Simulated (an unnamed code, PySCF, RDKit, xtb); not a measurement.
# Solving C4H10BF, step by step

Only the formula C4H10BF is given. Aim: find the structure of lowest free energy at 298.15 K, then its properties.

The funnel: GFN2-xTB relaxations, single points with a density functional, relaxations at PBE0-D3(BJ)/def2-SVP, harmonic vibrations, and a last energy at a higher level. All values are calculated.

7 further runs of the same task are left out: 7 set aside as unsound or not needed.

## 1. Candidates

All bonding patterns within simple valence rules are listed by program: one Lewis structure each, at most two rings and one unusual centre or charged pair. O–O, O–halogen and N–halogen bonds and N–N–N chains are not drawn. That gives 79 candidates.

c003 CC[CH+][BH2-]CF; c005 [BH3-][CH+][C@H](C)CF; c013 BC[C@H](C)CF; c025 CBC(C)(C)F; c061 BCC[C@H](C)F; c064 C[C+](C)[BH2-]CF; c075 CC(C)CBF; c088 C[BH2-][CH+]CCF; c098 CCC[BH2-][CH+]F; c099 CCCBCF; c100 [CH2+][BH2-][C@H](F)CC; c102 CC(C)(C)BF; c114 CB[C@H](C)CF; c143 [CH2+][BH2-]CCCF; c144 C[BH-](C)[C+](C)F; c170 [CH2+][BH2-][C@H](C)CF; c171 [CH2+][B@H-](C)[C@H](C)F; c184 CCCB(C)F; c191 [BH3-][CH+]C[C@H](C)F; c206 C[B-](C)(C)[CH+]F; c222 CC[C+](C)[BH2-]F; c244 [BH3-][C+](F)CCC; c247 [CH2+][B-](C)(C)CF; c263 B[C@@H](C)[C@H](C)F; c266 CCBCCF; c279 BC[C@H](F)CC; c281 [CH2+][B@H-](CC)CF; c292 C[CH+][BH2-][C@H](C)F; c305 [CH2+][B@@H-](C)[C@H](C)F; c311 [CH2+][B@H-](F)C(C)C; c313 C[CH+][BH2-]CCF; c319 CC[BH2-][CH+]CF; c327 CC[CH+][B@H-](C)F; c376 [BH3-][C+](F)C(C)C; c379 CCB(F)CC; c397 [BH3-][CH+][C@H](F)CC; c399 C[B@H-](F)[C+](C)C; c400 CC(C)[BH2-][CH+]F; c422 CCCCBF; c429 CB(C)CCF; and 39 more.

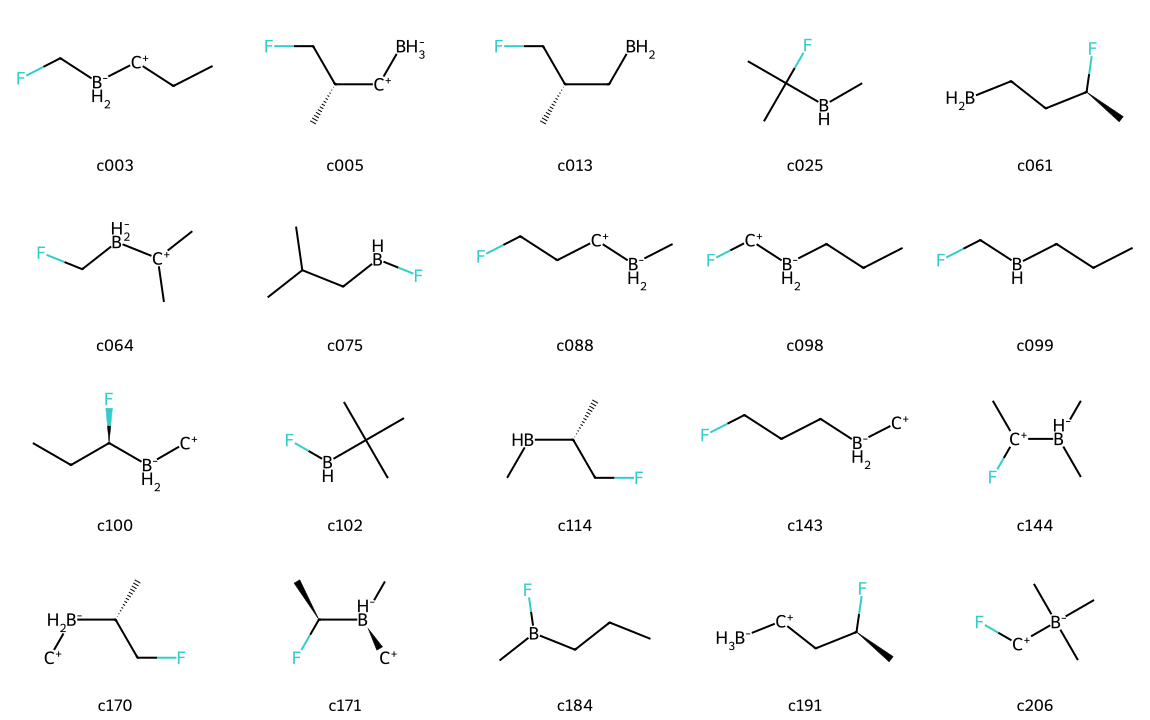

Structural formulas of the candidates (the first 20).

Candidates are built by distance geometry, with a force field where one applies, in up to four conformers (letters a to d).

## 2. Search with GFN2-xTB

All 157 starts are relaxed the same way. One of them, c281a (enumerated, embedded by distance geometry and UFF), in full:

start.xyz

```xyz
16
c281a
C     -2.660352    -1.547570     1.610947
C     -0.465736    -0.354041     0.738210
C      0.583368    -1.276128     1.401058
C     -2.704068    -0.271232    -0.619067
B     -1.815098    -1.132291     0.371003
F     -2.057668    -0.001546    -1.824736
H     -2.345594    -1.312065     2.630507
H     -3.545471    -2.169245     1.474977
H     -1.505299    -2.138082    -0.252184
H     -0.026835     0.139464    -0.110167
H     -0.727115     0.406181     1.530761
H      1.476293    -0.662570     1.635502
H      0.192683    -1.743291     2.263034
H      0.899436    -2.037937     0.637241
H     -3.671232    -0.756647    -0.819719
H     -2.983298     0.737359    -0.114336
```

Run with:

```console
$ xtb start.xyz --gfn 2 --opt
```

What it wrote (excerpt; [...] marks lines left out):

```text
* xtb version 6.7.1
[...]
          :  # basis functions                  34          :
[...]
          :  # electrons                        36          :
[...]
          :  Hamiltonian                  GFN2-xTB          :
[...]
          :  net charge                          0          :
          :  unpaired electrons                  0          :
[...]
   *** convergence criteria satisfied after 14 iterations ***
[...]
   *** GEOMETRY OPTIMIZATION CONVERGED AFTER 55 ITERATIONS ***
[...]
   *** convergence criteria satisfied after 3 iterations ***
[...]
         ::                     SUMMARY                     ::
         :::::::::::::::::::::::::::::::::::::::::::::::::::::
         :: total energy             -19.610735164405 Eh    ::
         :: gradient norm              0.000611981211 Eh/a0 ::
         :: HOMO-LUMO gap              4.560856079606 eV    ::
         ::.................................................::
         :: SCC energy               -19.834989430492 Eh    ::
         :: -> isotropic ES            0.037249265325 Eh    ::
         :: -> anisotropic ES          0.003183967931 Eh    ::
         :: -> anisotropic XC          0.002923542852 Eh    ::
         :: -> dispersion             -0.007783170868 Eh    ::
         :: repulsion energy           0.224254266087 Eh    ::
         :: add. restraining           0.000000000000 Eh    ::
         :: total charge              -0.000000000000 e     ::
         :::::::::::::::::::::::::::::::::::::::::::::::::::::
[...]
        18        2.0000           -0.4034110             -10.9774 (HOMO)
        19                         -0.2358026              -6.4165 (LUMO)
[...]
          | TOTAL ENERGY              -19.610735164405 Eh   |
          | GRADIENT NORM               0.000611981211 Eh/α |
          | HOMO-LUMO GAP               4.560856079606 eV   |
           -------------------------------------------------
[...]
```

## 3. What the search left

157 of the 157 relaxations converged; 42 ended on a minimum already found. 115 distinct structures remain, the lowest 22 here:

| label | start | SMILES after | spin | energy (kcal/mol) | note |
| --- | --- | --- | --- | --- | --- |
| c075b | drawn | CC(C)CBF | singlet | 0.0 |  |
| c876a | drawn | CC(C)CBF | singlet | 0.1 | bonds changed |
| c876b | drawn | CC(C)CBF | singlet | 0.5 | bonds changed |
| c787b | drawn | CCCCBF | singlet | 1.5 | bonds changed |
| c787a | drawn | CCCCBF | singlet | 1.6 | bonds changed |
| c422b | drawn | CCCCBF | singlet | 1.6 |  |
| c422a | drawn | CCCCBF | singlet | 1.7 |  |
| c399a | drawn | CC(C)(C)BF | singlet | 2.6 | bonds changed |
| c102b | drawn | CC(C)(C)BF | singlet | 2.7 |  |
| c327b | drawn | CC[C@H](C)BF | singlet | 3.1 | bonds changed |
| c773a | drawn | CC[C@H](C)BF | singlet | 3.1 |  |
| c766b | drawn | CC[C@H](C)BF | singlet | 3.1 | bonds changed |
| c773b | drawn | CC[C@H](C)BF | singlet | 3.4 |  |
| c222a | drawn | CC[C@H](C)BF | singlet | 3.4 | bonds changed |
| c766a | drawn | CC[C@H](C)BF | singlet | 3.4 | bonds changed |
| c222b | drawn | CC[C@H](C)BF | singlet | 3.7 | bonds changed |
| c184b | drawn | CCCB(C)F | singlet | 3.8 |  |
| c327a | drawn | CC[C@H](C)BF | singlet | 4.0 | bonds changed |
| c974b | drawn | CCCB(C)F | singlet | 4.1 | bonds changed |
| c184a | drawn | CCCB(C)F | singlet | 4.1 |  |
| c974a | drawn | CCCB(C)F | singlet | 4.1 | bonds changed |
| c311b | drawn | CB(F)C(C)C | singlet | 5.4 | bonds changed |

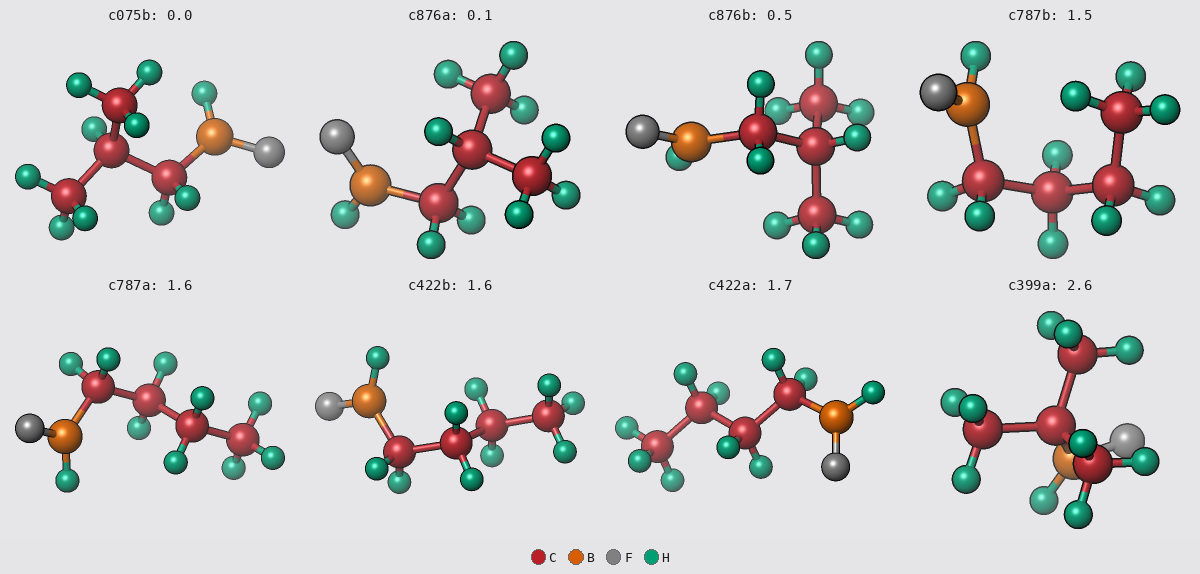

The 8 lowest minima that did not fall apart, with their GFN2-xTB energies in kcal/mol.

## 4. Single points on the low minima

A choice of the minima (the low ones first, few conformers of a pattern, up to a cap) and the lowest that fell apart get a single point at r2SCAN-D4/def2-SVP on the tight-binding geometry, and one at HF/STO-3G for comparison. The lowest singlets are also tried as triplets at the same geometry (label ending in t). Within 25 kcal/mol but not screened, among others: c876b, c422b, c422a, c766b, c773b, c222a, c766a, c222b, c327a, c184a and 5 more. The first, c075b:

input.yaml

```yaml
crystal:
  periodic: [false, false, false]
  atoms:
    - symbol: C
      position_ang: [-1.681806, -0.757215, 0.477532]
    - symbol: C
      position_ang: [-1.189232, 0.060177, -0.715200]
    - symbol: C
      position_ang: [0.240289, 0.537456, -0.471943]
    - symbol: C
      position_ang: [-1.258620, -0.765157, -2.006616]
    - symbol: B
      position_ang: [-0.968464, 0.010067, -3.347918]
    - symbol: F
      position_ang: [-0.645290, -0.685212, -4.420707]
    - symbol: H
      position_ang: [-1.632281, -0.169223, 1.391406]
    - symbol: H
      position_ang: [-1.066341, -1.644988, 0.608754]
    - symbol: H
      position_ang: [-2.712418, -1.072511, 0.330125]
    - symbol: H
      position_ang: [-1.834919, 0.937730, -0.827629]
    - symbol: H
      position_ang: [0.907839, -0.313969, -0.353458]
    - symbol: H
      position_ang: [0.295336, 1.143269, 0.429555]
    - symbol: H
      position_ang: [0.588758, 1.132932, -1.312696]
    - symbol: H
      position_ang: [-0.597841, -1.631841, -1.911250]
    - symbol: H
      position_ang: [-2.267426, -1.185713, -2.095968]
    - symbol: H
      position_ang: [-1.047527, 1.174112, -3.494911]
basis:
  gaussian:
    orbitals: def2-SVP
hamiltonian:
  xc: {name: r2SCAN}
  dispersion: d4
scf:
  lower_state_search: off
```

Run with:

```console
$ dft run input.yaml --threads 2 --pin off --max-ram 4350MiB --events-out events.jsonl --progress --plain --runs-dir runs
```

What it wrote (excerpt; [...] marks lines left out):

```text
Warning: RAYON_NUM_THREADS=2 ignored (pool sized by the plan → 2); use --threads N
Functional definition: r2SCAN
  name "r2SCAN"
[...]
1514 factors; their error is unknown
[...]
mean field -7695.85922359 eV, -282.8176100261 hartree, gradient 6.9e-6 eV, S^2 0.000000; 0 other end points of the search recorded, 0 dependent functions left out
reference -7695.85923470 eV, -282.8176104345 hartree; 24, 24 occupied and 110, 110 virtual orbitals, 1514 factors
Total energy: -7695.93888197 eV, -282.8205374175 hartree
Checks for a lower state left out: stability, starts, cluster_reference, orbital_swaps, neighbouring_geometries, increment
```

Wall time 2.8 s (2 threads of Arm Neoverse V1, shared host).

Relative energies in kcal/mol, each column from its lowest structure that stays in one piece:

| label | SMILES | spin | GFN2-xTB | HF/STO-3G | r2SCAN-D4/def2-SVP |
| --- | --- | --- | --- | --- | --- |
| c184b | CCCB(C)F | singlet | 3.8 | 0.0 | 0.0 |
| c974b | CCCB(C)F | singlet | 4.1 | 1.1 | 0.1 |
| c311b | CB(F)C(C)C | singlet | 5.4 | 2.1 | 1.6 |
| c643b | CB(F)C(C)C | singlet | 5.5 | 1.8 | 1.7 |
| c379a | CCB(F)CC | singlet | 7.4 | 2.6 | 3.6 |
| c379b | CCB(F)CC | singlet | 7.6 | 2.2 | 3.8 |
| c876a | CC(C)CBF | singlet | 0.1 | 10.1 | 12.9 |
| c075b | CC(C)CBF | singlet | 0.0 | 10.5 | 13.1 |
| c787b | CCCCBF | singlet | 1.5 | 12.3 | 14.2 |
| c787a | CCCCBF | singlet | 1.6 | 10.5 | 14.3 |
| c102b | CC(C)(C)BF | singlet | 2.7 | 12.5 | 15.4 |
| c399a | CC(C)(C)BF | singlet | 2.6 | 12.9 | 15.4 |
| c327b | CC[C@H](C)BF | singlet | 3.1 | 11.8 | 15.8 |
| c773a | CC[C@H](C)BF | singlet | 3.1 | 11.7 | 15.9 |
| c311bt | CB(F)C(C)C | triplet | – | – | 126.8 |
| c184bt | CCCB(C)F | triplet | – | – | 132.5 |

Measured from c184b, GFN2-xTB misplaces c075b by 17 kcal/mol against r2SCAN-D4/def2-SVP, so minima dropped on its energies alone could hide the lowest isomer.

## 5. Refinement at PBE0-D3(BJ)/def2-SVP

6 candidates are relaxed at PBE0-D3(BJ)/def2-SVP (chosen among the lowest in one piece). The first, c184b:

input.yaml

```yaml
basis:
  gaussian:
    orbitals: def2-SVP
crystal:
  periodic: [false, false, false]
  atoms:
    - {symbol: C, position_ang: [-0.602498, -2.819183, 0.405084]}
    - {symbol: C, position_ang: [-0.438447, -1.324839, 0.659002]}
    - {symbol: C, position_ang: [-1.152184, -0.485752, -0.402325]}
    - {symbol: C, position_ang: [-0.333289, 1.855525, 0.916205]}
    - {symbol: B, position_ang: [-1.060184, 1.088264, -0.255675]}
    - {symbol: F, position_ang: [-1.653189, 1.806657, -1.202788]}
    - {symbol: H, position_ang: [-0.186916, -3.089411, -0.563115]}
    - {symbol: H, position_ang: [-0.090897, -3.398074, 1.170680]}
    - {symbol: H, position_ang: [-1.654782, -3.094600, 0.413633]}
    - {symbol: H, position_ang: [0.624401, -1.075557, 0.664058]}
    - {symbol: H, position_ang: [-0.838747, -1.080564, 1.644813]}
    - {symbol: H, position_ang: [-0.772197, -0.767895, -1.389695]}
    - {symbol: H, position_ang: [-2.210485, -0.767903, -0.420808]}
    - {symbol: H, position_ang: [-0.776490, 1.603724, 1.877700]}
    - {symbol: H, position_ang: [-0.379213, 2.934595, 0.798751]}
    - {symbol: H, position_ang: [0.713731, 1.567665, 0.984184]}
hamiltonian:
  xc: pbe0
  dispersion: d3bj
scf:
  lower_state_search: off
relax:
  f_tol: 0.003
```

Run with:

```console
$ dft run input.yaml --threads 2 --pin off --max-ram 4350MiB --events-out events.jsonl --progress --plain --runs-dir runs
```

What it wrote (excerpt; [...] marks lines left out):

```text
Warning: RAYON_NUM_THREADS=2 ignored (pool sized by the plan → 2); use --threads N
[...]
Functional definition: PBE0
  name "PBE0"
[...]
1518 factors; integrals over basis functions are off by at most 3.3e-4 eV
[...]
mean field -7692.09541803 eV, -282.6792927230 hartree, gradient 5.2e-6 eV, S^2 0.000000; 0 other end points of the search recorded, 0 dependent functions left out
[...]
Atom 12 at    -2.224105    -0.725394    -0.447245 Å, force    -0.000713    -0.001136     0.000237 eV/Å
Atom 13 at    -0.786486     1.567725     1.875997 Å, force    -0.000528    -0.000563     0.000320 eV/Å
Atom 14 at    -0.379667     2.945977     0.807557 Å, force    -0.000068     0.000047    -0.000399 eV/Å
Atom 15 at     0.717601     1.537836     0.973507 Å, force    -0.000025     0.000479     0.000401 eV/Å
Dipole moment:     0.119339    -0.153668     0.193608 e Å
Checks for a lower state left out: stability, starts, cluster_reference, orbital_swaps, neighbouring_geometries, increment
```

Run time: 21 s. Hardware: 2 threads of Arm Neoverse V1, shared host.

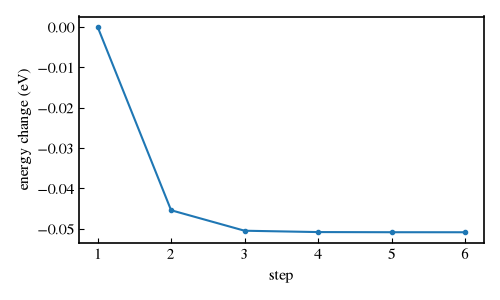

Energy along the run, all evaluated steps.

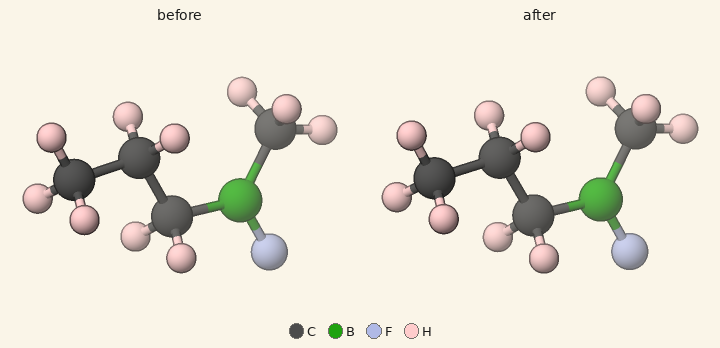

Before and after, at one scale.

After the run. Bond lengths: C1–C2 1.521 Å, C2–C3 1.524 Å, C3–B5 1.571 Å, C4–B5 1.566 Å, B5–F6 1.338 Å, C1–H7 1.102 Å, C1–H8 1.101 Å, C1–H9 1.102 Å, C2–H10 1.104 Å, C2–H11 1.104 Å, C3–H12 1.108 Å, C3–H13 1.108 Å, C4–H14 1.104 Å, C4–H15 1.099 Å, C4–H16 1.103 Å. Some angles: C1–C2–C3 113.7°, C2–C3–B5 117.8°, C3–B5–C4 125.4°, C3–B5–F6 116.3°, C4–B5–F6 118.3°, C1–C2–H10 109.3°, C1–C2–H11 109.3°, C3–C2–H10 109.5°, C3–C2–H11 109.5°, C2–C1–H7 111.2°.

## 6. After refinement

| label | spin | r2SCAN-D4/def2-SVP (kcal/mol) | PBE0-D3(BJ)/def2-SVP, relaxed (kcal/mol) | time | note |
| --- | --- | --- | --- | --- | --- |
| c184b | singlet | 0.0 | 0.0 | 21 s |  |
| c974b | singlet | 0.1 | 0.1 | 44 s |  |
| c643b | singlet | 1.7 | 1.4 | 1.7 min |  |
| c311b | singlet | 1.6 | 1.4 | 1.9 min |  |
| c379a | singlet | 3.6 | 3.1 | 63 s |  |
| c379b | singlet | 3.8 | 3.1 | 1.9 min | same minimum as c379a |

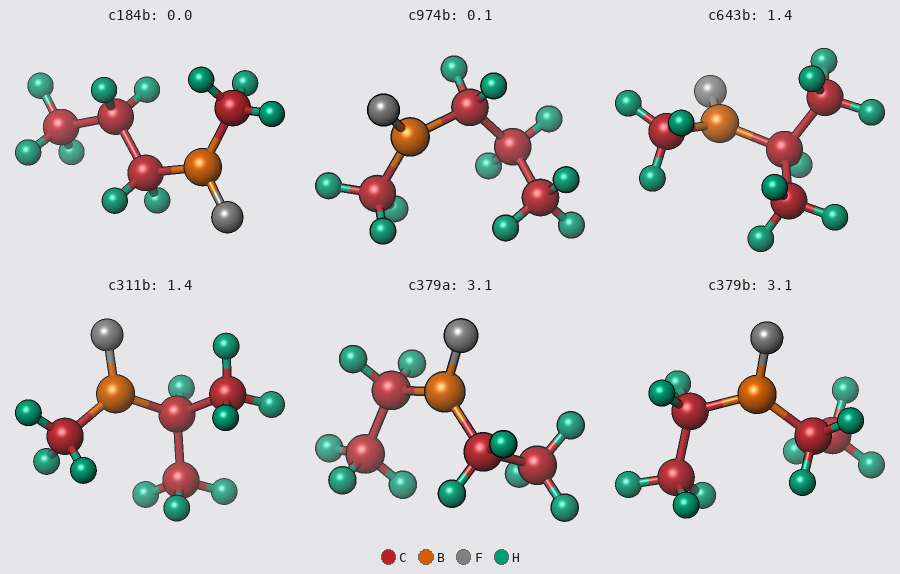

The relaxed structures, with energies at PBE0-D3(BJ)/def2-SVP in kcal/mol.

(Part 1 of 3 ends here.)
